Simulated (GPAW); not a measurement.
# Work function of B/Ir(100) at several levels

Aim: the work function of both faces of B/Ir(100), and its spread over functionals and bases.

Method: GPAW, PAW setups; slab in vacuum, relaxation, in the first sound run; inputs show where later runs differ, in GPAW 26.7.0.

## 1. Set-up

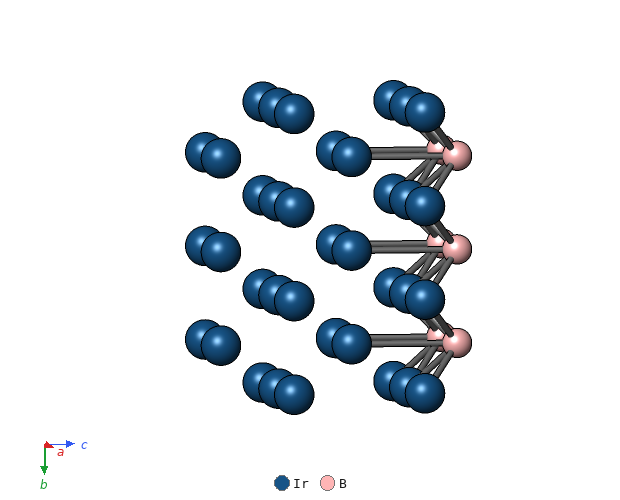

The starting structure, seen from the side, with the c axis across the page (iridium blue, boron pink). 2×3×1 cells are drawn. Some periodic images of atoms are drawn too.

The cell holds 5 atoms: 4 Ir and 1 B. Cell: a = 2.715 Å, b = 2.715 Å, c = 20.933 Å, α = 90.0°, β = 90.0°, γ = 90.0°. Vacuum lies along c.

## 2. Relaxing the atoms

Forces are removed first; all later runs use this geometry. The lowest 2 atoms are held at bulk positions and keep their forces.

Input file run.py:

```python
import json
import numpy as np
from ase import Atoms
from ase.constraints import FixAtoms
from ase.optimize import BFGS
from gpaw import GPAW, PW

slab = Atoms(
    ['Ir', 'Ir', 'Ir', 'Ir', 'B'],
    positions=[
        [1.35765, 1.35765, 7.00000],
        [0.00000, 0.00000, 8.92000],
        [1.35765, 1.35765, 10.84000],
        [0.00000, 0.00000, 12.76000],
        [1.35765, 1.35765, 13.93307]],
    cell=[[2.71529, 0.0, 0.0], [0.0, 2.71529, 0.0], [0.0, 0.0, 20.93307]],
    pbc=[True, True, False])

slab.calc = GPAW(mode=PW(500), xc='PBE', kpts={'size': (12, 12, 1), 'gamma': True},
                 occupations={'name': 'fermi-dirac', 'width': 0.1}, nbands='200%',
                 convergence={'density': 1e-05}, maxiter=200,
                 poissonsolver={'dipolelayer': 'xy'},
                 symmetry={'tolerance': 1e-3, 'extra_ids': [1, 1, 0, 0, 0]}, txt='slab.txt')
result = {}
slab.set_constraint(FixAtoms([0, 1]))
path = []
opt = BFGS(slab, maxstep=0.2)
opt.attach(lambda: path.append((slab.get_potential_energy(), slab.positions.tolist(), slab.get_forces().tolist())))
result['relaxed'] = bool(opt.run(fmax=0.03, steps=40))
result['path'] = path
energy = slab.get_potential_energy()
fermi = slab.calc.get_fermi_level()
v = slab.calc.get_electrostatic_potential().mean((0, 1)) - fermi
n = slab.calc.get_pseudo_density().mean((0, 1))
L = slab.cell[2, 2]
z = np.arange(len(v)) * L / len(v)
low, high = slab.positions[:, 2].min(), slab.positions[:, 2].max()
below, above = np.interp([low - 4.8, high + 4.8], z, v)
slopes = [np.interp(x, z, np.gradient(v, z)) for x in (low - 4.8, high + 4.8)]
eps = np.array([[slab.calc.get_eigenvalues(k, s) for k in range(len(slab.calc.get_ibz_k_points()))]
                for s in range(slab.calc.get_number_of_spins())]) - fermi
top, bottom = eps[eps < 0].max(), eps[eps > 0].min()
dipole = slab.get_dipole_moment()[2]
print(f'energy {energy:.4f} eV, Fermi level {fermi:.4f} eV, dipole {dipole:.5f} e A')
print(f'potential 4.8 A off the faces, from the Fermi level: lower {below:.4f} eV, upper {above:.4f} eV')
print(f'slope of the potential there: lower {slopes[0]:.5f}, upper {slopes[1]:.5f} eV/A')
print(f'nearest levels on the mesh: {top:.4f} and {bottom:.4f} eV')
print('magnetic moment', round(slab.get_magnetic_moment(), 3))
result.update(energy=energy, fermi=fermi, dipole=dipole, below=below, above=above, slopes=slopes, edges=[top, bottom],
              z=z.tolist(), v=v.tolist(), n=n.tolist(), positions=slab.positions.tolist(),
              forces=slab.get_forces(apply_constraint=False).tolist(), moments=slab.get_magnetic_moments().tolist())
json.dump(result, open('result.json', 'w'))
```

Started as:

```sh
$ OMP_NUM_THREADS=1 OPENBLAS_NUM_THREADS=1 python run.py
```

Log:

```text
Step          Energy          fmax
BFGS:    0      -41.129605        4.070016
BFGS:    1      -41.443913        3.195526
BFGS:    2      -41.906986        0.685694
BFGS:    3      -41.920749        0.410397
BFGS:    4      -41.923907        0.333410
BFGS:    5      -41.928001        0.046137
BFGS:    6      -41.928091        0.034768
BFGS:    7      -41.928120        0.028454
energy -41.8488 eV, Fermi level 3.1816 eV, dipole 0.06052 e A
potential 4.8 A off the faces, from the Fermi level: lower 5.4427 eV, upper 3.9611 eV
slope of the potential there: lower -0.00049, upper 0.00015 eV/A
nearest levels on the mesh: -0.0188 and 0.0086 eV
magnetic moment 0.0
```

It took 26 min on 1 thread of Arm Neoverse V1, shared host; peak memory 0.31 GiB.

Relaxation path:

```tsv
step	energy less that of the first step (eV)	largest force (eV/Å)
1	0.0000	4.0700
2	-0.3166	3.1955
3	-0.7968	0.6857
4	-0.8095	0.4104
5	-0.8126	0.3334
6	-0.8163	0.0461
7	-0.8163	0.0348
8	-0.8163	0.0285
```

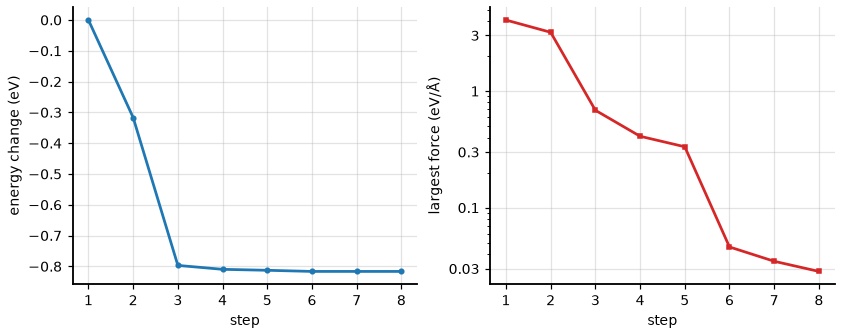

Energy and largest force along the relaxation.

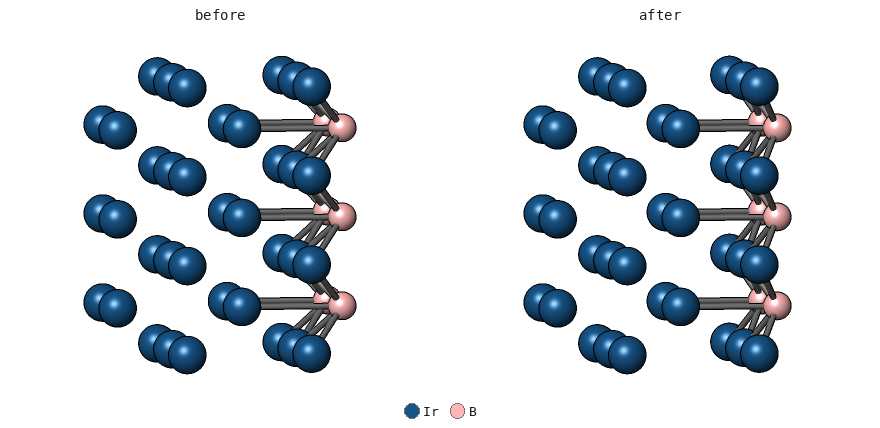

Before and after, at one scale.

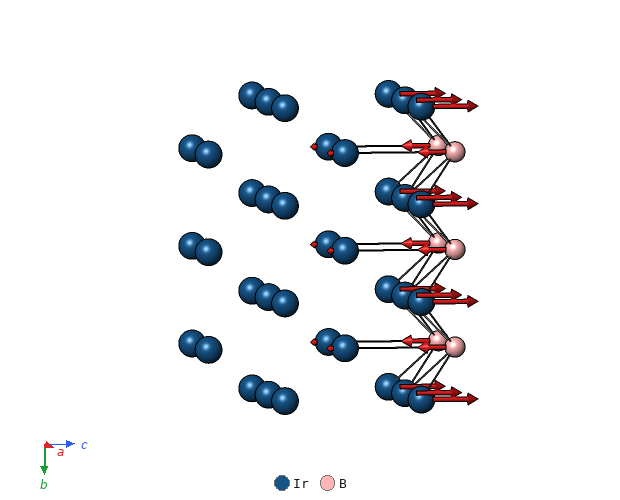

Displacements in the relaxation, exaggerated; the longest in the cell stands for 0.24 Å. 2×3×1 cells are drawn. Some periodic images of atoms are drawn too.

The atoms that moved most (Å):

```tsv
atom	dx	dy	dz	length
Ir4	0.000	0.000	0.238	0.238
B5	0.000	0.000	-0.153	0.153
Ir3	0.000	0.000	-0.038	0.038
```

The relaxed structure:

```
Ir B
1.0
     2.71529    0.00000    0.00000
     0.00000    2.71529    0.00000
     0.00000    0.00000   20.93307
Ir B
4 1
Direct
  0.50000 0.50000 0.33440
  0.00000 0.00000 0.42612
  0.50000 0.50000 0.51601
  0.00000 0.00000 0.62092
  0.50000 0.50000 0.65828
```

Numbers from this step:

```
dipole along the normal                    : 0.06052 e·Å
levels nearest the Fermi level on the mesh : -0.01878, 0.008629 eV from the Fermi level
upper work function                        : 3.961 eV
lower work function                        : 5.443 eV
```

The electrostatic potential energy of an electron (without an applied field's), less the Fermi level, planar mean oscillates, so the rows of the table below give means over windows of 1 Å about each position, cut where the curve ends. Its maxima inside the range that stand out by 2 % of the span (Å: eV): 0.7: 5.44, 7.9: -4.32, 9.9: -5.17, 11.9: -1.82. Its minima: 7.0: -25.9, 8.9: -26.8, 10.8: -26.3, 13.1: -29.2.

Electrostatic potential energy of an electron (without an applied field's), less the Fermi level, planar mean against z; means over each step:

```tsv
z (Å)	electrostatic potential energy of an electron (without an applied field's), less the Fermi level, planar mean (eV)
0	5.16
1	5.44
2	5.44
3	5.44
4	5.42
5	5.03
6	-0.849
7	-20.6
8	-8.02
9	-21.3
10	-9.47
11	-19.7
12	-4.90
13	-24.6
14	-10.8
15	2.66
16	3.89
17	3.96
18	3.96
19	3.96
20	3.96
```

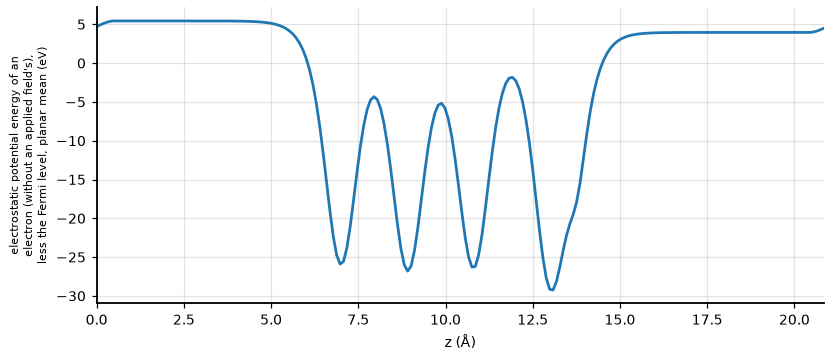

Electrostatic potential energy of an electron (without an applied field's), less the Fermi level, planar mean, plotted against z.

The pseudo valence density, planar mean oscillates, so the rows of the table below give means over windows of 1.94 Å about each position, cut where the curve ends. Its maxima inside the range that stand out by 2 % of the span (Å: e/Å³): 7.0: 1.99, 8.9: 2.00, 10.9: 1.98, 13.0: 2.07. Its minima: 7.9: 0.492, 9.9: 0.515, 11.8: 0.342.

Table of pseudo valence density, planar mean by z; means over each step:

```tsv
z (Å)	pseudo valence density, planar mean (e/Å³)
2.91	1.2e-4
4.85	0.0232
6.79	0.974
8.73	1.05
10.67	1.05
12.61	1.05
14.55	0.252
16.49	0.00174
18.43	6.5e-6
```

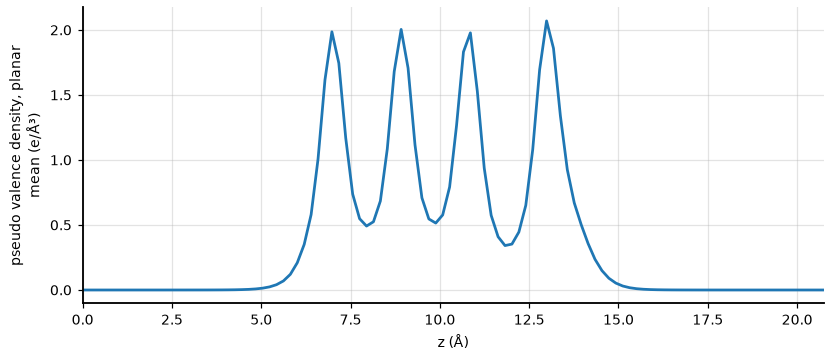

Pseudo valence density, planar mean, plotted against z.

The relaxation lowered the energy of the cell by 0.816 eV (energies extrapolated to zero smearing; the optimiser's log prints free energies). The largest force left on a free atom is 0.028 eV/Å.

## 3. Plane waves, PBE

The work function is the vacuum plateau of the electrostatic potential less the Fermi level; a dipole layer lets the two faces have plateaus of their own.

This step: GPAW, PAW setups; slab in vacuum (GPAW 26.7.0).

run.py: that of step 2 with these lines changed.

```diff
@@ -3,4 +3,2 @@
 from ase import Atoms
-from ase.constraints import FixAtoms
-from ase.optimize import BFGS
 from gpaw import GPAW, PW
@@ -12,5 +10,5 @@
         [0.00000, 0.00000, 8.92000],
-        [1.35765, 1.35765, 10.84000],
-        [0.00000, 0.00000, 12.76000],
-        [1.35765, 1.35765, 13.93307]],
+        [1.35765, 1.35765, 10.80162],
+        [-0.00000, 0.00000, 12.99774],
+        [1.35765, 1.35765, 13.77980]],
     cell=[[2.71529, 0.0, 0.0], [0.0, 2.71529, 0.0], [0.0, 0.0, 20.93307]],
@@ -22,10 +20,4 @@
                  poissonsolver={'dipolelayer': 'xy'},
-                 symmetry={'tolerance': 1e-3, 'extra_ids': [1, 1, 0, 0, 0]}, txt='slab.txt')
+                 symmetry={'tolerance': 1e-3}, txt='slab.txt')
 result = {}
-slab.set_constraint(FixAtoms([0, 1]))
-path = []
-opt = BFGS(slab, maxstep=0.2)
-opt.attach(lambda: path.append((slab.get_potential_energy(), slab.positions.tolist(), slab.get_forces().tolist())))
-result['relaxed'] = bool(opt.run(fmax=0.03, steps=40))
-result['path'] = path
 energy = slab.get_potential_energy()
```

Log:

```text
energy -41.8488 eV, Fermi level 3.1815 eV, dipole 0.06041 e A
potential 4.8 A off the faces, from the Fermi level: lower 5.4426 eV, upper 3.9614 eV
slope of the potential there: lower -0.00047, upper 0.00013 eV/A
nearest levels on the mesh: -0.0188 and 0.0087 eV
magnetic moment 0.0
```

The job ended after 3.4 min (1 thread; peak memory 0.3 GiB).

This step gave:

```yaml
dipole_along_the_normal: 0.06041 e·Å
levels_nearest_the_fermi_level_on_the_mesh: -0.01875, 0.008653 eV from the Fermi level
```

The electrostatic potential energy of an electron (without an applied field's), less the Fermi level, planar mean oscillates, so the rows of the table below give means over windows of 1 Å about each position, cut where the curve ends. Its maxima inside the range that stand out by 2 % of the span (Å: eV): 1.0: 5.44, 7.9: -4.32, 9.9: -5.17, 11.9: -1.82. Its minima: 7.0: -25.9, 8.9: -26.8, 10.8: -26.3, 13.1: -29.2.

Table of electrostatic potential energy of an electron (without an applied field's), less the Fermi level, planar mean by z; means over each step:

(Unchanged from step 2.)

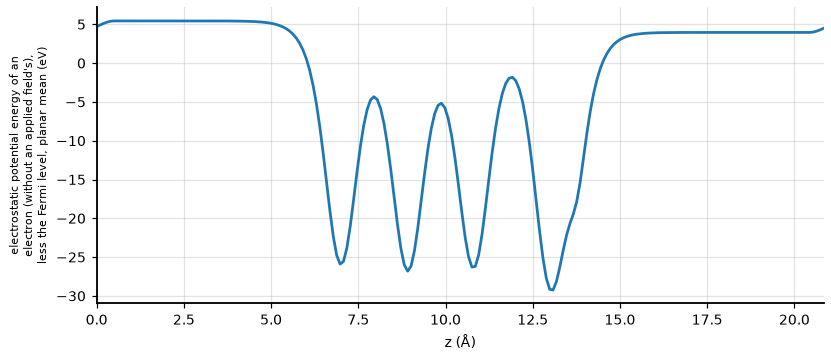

Electrostatic potential energy of an electron (without an applied field's), less the Fermi level, planar mean against z.

The pseudo valence density, planar mean oscillates, so the rows of the table below give means over windows of 1.94 Å about each position, cut where the curve ends. Its maxima inside the range that stand out by 2 % of the span (Å: e/Å³): 7.0: 1.99, 8.9: 2.00, 10.9: 1.98, 13.0: 2.07. Its minima: 7.9: 0.492, 9.9: 0.515, 11.8: 0.342.

Table of pseudo valence density, planar mean by z; means over each step:

```tsv
z (Å)	pseudo valence density, planar mean (e/Å³)
2.91	1.2e-4
4.85	0.0232
6.79	0.974
8.73	1.05
10.67	1.05
12.61	1.05
14.55	0.252
16.49	0.00174
18.43	6.6e-6
```

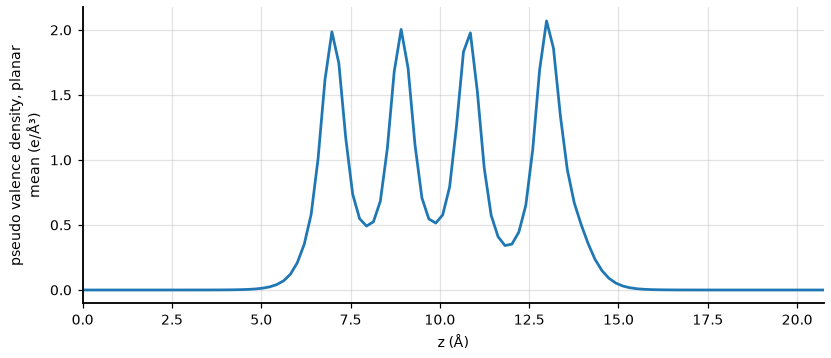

Pseudo valence density, planar mean against z.

Force by atom:

```tsv
atom	x (eV/Å)	y (eV/Å)	z (eV/Å)	size
Ir1	0.000	0.000	0.625	0.625
Ir2	0.000	0.000	-0.674	0.674
Ir3	0.000	0.000	-0.003	0.003
Ir4	0.000	0.000	0.025	0.025
B5	0.000	0.000	0.029	0.029
```

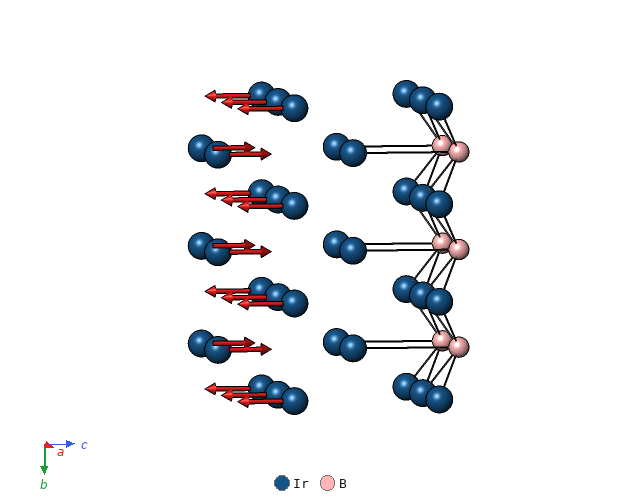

Force as arrows, the longest 0.674 eV/Å. 2×3×1 cells are drawn. Some periodic images of atoms are drawn too.

The potential is flat to 4.7e-4 eV/Å where it is read, so the vacuum is wide enough.

## 4. Self-consistent run: xc = "vdW-DF2"

The same geometry under vdW-DF2, to see how far the functional moves the levels against the vacuum (the van der Waals functionals take revPBE setups).

run.py: that of step 3 with these lines changed.

```diff
@@ -16,3 +16,3 @@
 
-slab.calc = GPAW(mode=PW(500), xc='PBE', kpts={'size': (12, 12, 1), 'gamma': True},
+slab.calc = GPAW(mode=PW(500), xc='vdW-DF2', kpts={'size': (12, 12, 1), 'gamma': True},
                  occupations={'name': 'fermi-dirac', 'width': 0.1}, nbands='200%',
```

Log:

```text
energy -667.3413 eV, Fermi level 3.1418 eV, dipole 0.06210 e A
potential 4.8 A off the faces, from the Fermi level: lower 5.7214 eV, upper 4.1987 eV
slope of the potential there: lower -0.00121, upper 0.00072 eV/A
nearest levels on the mesh: -0.0015 and 0.0104 eV
magnetic moment 0.0
```

Run time: 4.1 min. Hardware: 1 thread; peak memory 0.43 GiB.

Numbers from this step:

```yaml
dipole_along_the_normal: 0.06210 e·Å
levels_nearest_the_fermi_level_on_the_mesh: -0.001469, 0.01036 eV from the Fermi level
upper_work_function: 4.199 eV
lower_work_function: 5.721 eV
```

The electrostatic potential energy of an electron (without an applied field's), less the Fermi level, planar mean oscillates, so the rows of the table below give means over windows of 1 Å about each position, cut where the curve ends. Its maxima inside the range that stand out by 2 % of the span (Å: eV): 0.5: 5.72, 7.9: -4.69, 9.9: -5.52, 11.9: -2.25. Its minima: 7.0: -26.1, 8.9: -27.0, 10.8: -26.5, 13.1: -29.3.

Electrostatic potential energy of an electron (without an applied field's), less the Fermi level, planar mean against z; means over each step:

```tsv
z (Å)	electrostatic potential energy of an electron (without an applied field's), less the Fermi level, planar mean (eV)
0	5.43
1	5.72
2	5.72
3	5.72
4	5.68
5	5.21
6	-0.916
7	-20.8
8	-8.36
9	-21.6
10	-9.78
11	-19.9
12	-5.29
13	-24.7
14	-10.8
15	2.73
16	4.10
17	4.19
18	4.20
19	4.20
20	4.20
```

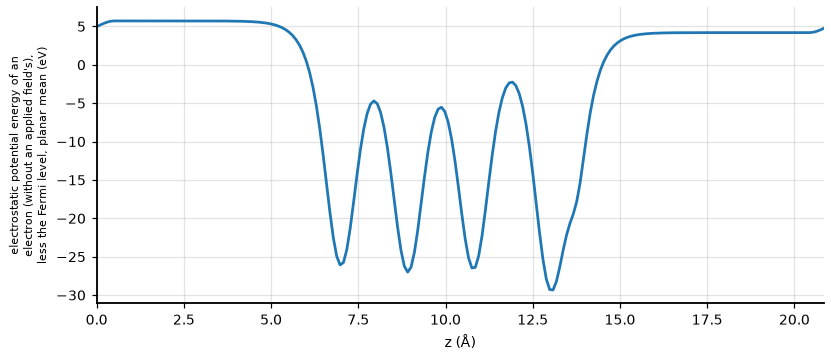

Electrostatic potential energy of an electron (without an applied field's), less the Fermi level, planar mean, plotted against z.

The pseudo valence density, planar mean oscillates, so the rows of the table below give means over windows of 1.94 Å about each position, cut where the curve ends. Its maxima inside the range that stand out by 2 % of the span (Å: e/Å³): 7.0: 1.99, 8.9: 2.01, 10.9: 1.98, 13.0: 2.07. Its minima: 7.9: 0.488, 9.9: 0.511, 11.8: 0.337.

Table of pseudo valence density, planar mean by z; means over each step:

```tsv
z (Å)	pseudo valence density, planar mean (e/Å³)
2.91	1.7e-4
4.85	0.0240
6.79	0.974
8.73	1.05
10.67	1.05
12.61	1.05
14.55	0.252
16.49	0.00211
18.43	1.4e-5
```

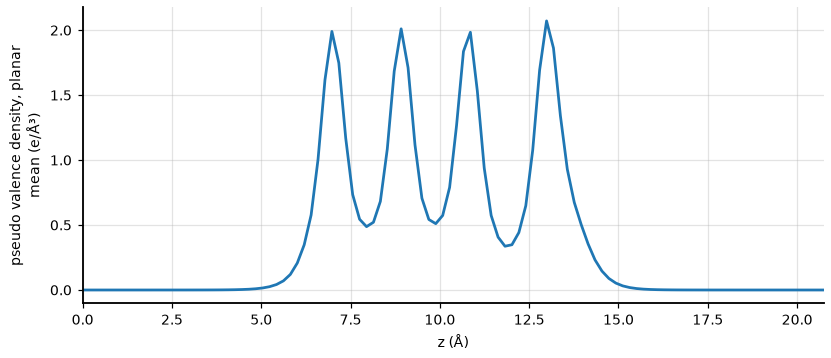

Pseudo valence density, planar mean against z.

Force by atom:

```tsv
atom	x (eV/Å)	y (eV/Å)	z (eV/Å)	size
Ir1	0.000	0.000	-0.916	0.916
Ir2	0.000	0.000	-0.715	0.715
Ir3	0.000	0.000	0.366	0.366
Ir4	0.000	0.000	0.763	0.763
B5	0.000	0.000	0.502	0.502
```

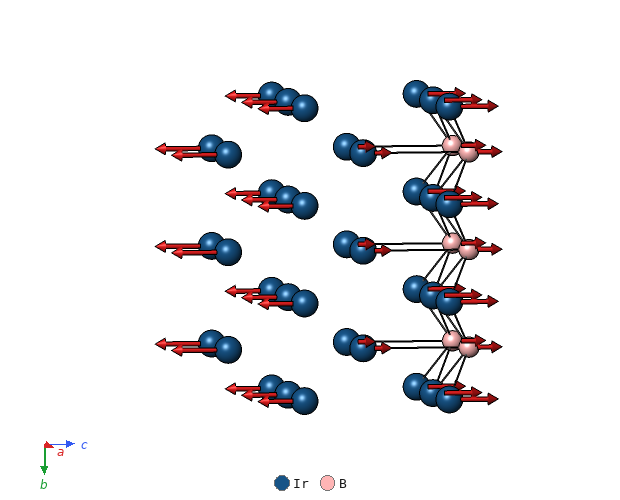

Force as arrows, the longest 0.916 eV/Å. 2×3×1 cells are drawn. Some periodic images of atoms are drawn too.

The upper face's work function is 4.199 eV, against 3.961 eV in the first plane-wave PBE run at this geometry.

## 5. Self-consistent run: xc = "RPBE"

The same geometry under RPBE, to see how far the functional moves the levels against the vacuum.

run.py: that of step 4 with these lines changed.

```diff
@@ -16,3 +16,3 @@
 
-slab.calc = GPAW(mode=PW(500), xc='vdW-DF2', kpts={'size': (12, 12, 1), 'gamma': True},
+slab.calc = GPAW(mode=PW(500), xc='RPBE', kpts={'size': (12, 12, 1), 'gamma': True},
                  occupations={'name': 'fermi-dirac', 'width': 0.1}, nbands='200%',
```

Log:

```text
energy -39.0959 eV, Fermi level 3.2909 eV, dipole 0.05883 e A
potential 4.8 A off the faces, from the Fermi level: lower 5.2875 eV, upper 3.8450 eV
slope of the potential there: lower -0.00053, upper 0.00014 eV/A
nearest levels on the mesh: -0.0210 and 0.0059 eV
magnetic moment 0.0
```

It took 3.7 min on 1 thread; peak memory 0.3 GiB.

Numbers from this step:

- dipole along the normal: 0.05883 e·Å
- levels nearest the Fermi level on the mesh: -0.02101, 0.005904 eV from the Fermi level
- upper work function: 3.845 eV
- lower work function: 5.288 eV

The upper face's work function is 3.845 eV, against 3.961 eV in the first plane-wave PBE run at this geometry.

(Part 1 of 2 ends here.)

[Logs are printed without paths, hosts, clocks, repeated set-up lines and the standing remarks that a program may print on its own settings, such as how far it seeks lower states.]

[Hosts, paths, dates, database ids (printed as entryN), source tags and the programs' standing remarks are cut or masked in the printed files.]
